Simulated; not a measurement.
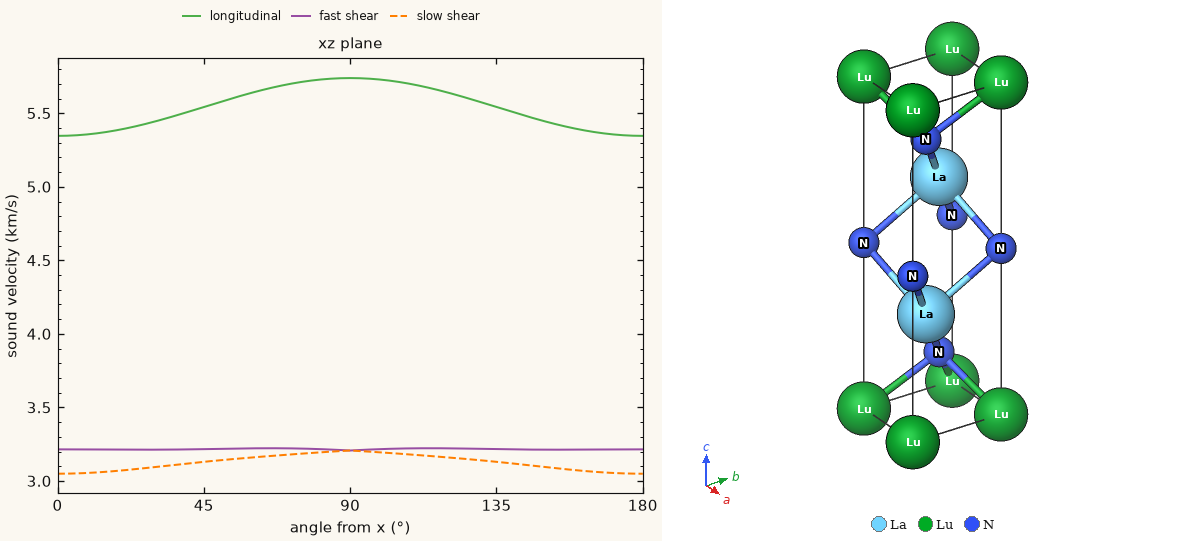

Method: elastic stress-strain coefficients at zero temperature from small strains of the given cell, Voigt order xx yy zz yz xz xy, Cartesian axes of the cell vectors; plane waves with PAW datasets, Γ-centred k mesh. Level: PBE, no spin polarisation.

```tsv
setting	value
wave cutoff	420 eV
k mesh	12×12×4
occupations	Gaussian
smearing width	0.01 eV
ions	relaxed
strain amplitude	0.002
```

The given structure:
```xyz
6
Lattice="3.6185 0.0000 0.0000 -1.8092 3.1337 0.0000 0.0000 0.0000 8.9385" Properties=species:S:1:pos:R:3 pbc="T T T"
La    0.0000    2.0891    6.0429
La    1.8092    1.0446    2.8956
Lu    0.0000    0.0000    0.0000
N     0.0000    0.0000    4.4692
N     0.0000    2.0891    1.3319
N     1.8092    1.0446    7.6066
```

Figure. Sound velocities against the direction of travel in the xz plane, from the elastic constants and the density for La₂LuN₃, space group P-3m1 (No. 164) (cell built by us, not taken from a database). The cell is drawn beside the plot.

Along x the longitudinal wave runs at 5.35 km/s and the transverse ones at 3.22 and 3.05 km/s; along y the longitudinal wave runs at 5.35 km/s and the transverse ones at 3.21 and 3.06 km/s; along z the longitudinal wave runs at 5.74 km/s and the transverse ones at 3.21 and 3.21 km/s; along x + y they run at 5.35, 3.21 and 3.05 km/s (density 8.11 g/cm³). Over all directions E runs from 191 to 225 GPa, a ratio of 1.18. E is 192 GPa along x, 192 GPa along y and 225 GPa along z, and 204 GPa along the body diagonal x + y + z. The Hill averages are K = 135 GPa and G = 81 GPa, Poisson's ratio 0.25; K/G = 1.66.

Keep in mind: a crossing between the sampled k points may be missed; cell is a saddle point at the zone centre.

Run time: the PBE elastic-constant run behind this (6 atoms in its input) took 9.6 min of wall time on 4 threads of Arm Neoverse V1, with a peak memory of 1.1 GiB. The command was `dft run input.yaml --threads 4 --pin off --max-ram 8192MiB --backend cpu --events-out ev --progress --plain --runs-dir out`. The host was shared, and the program was a development build.
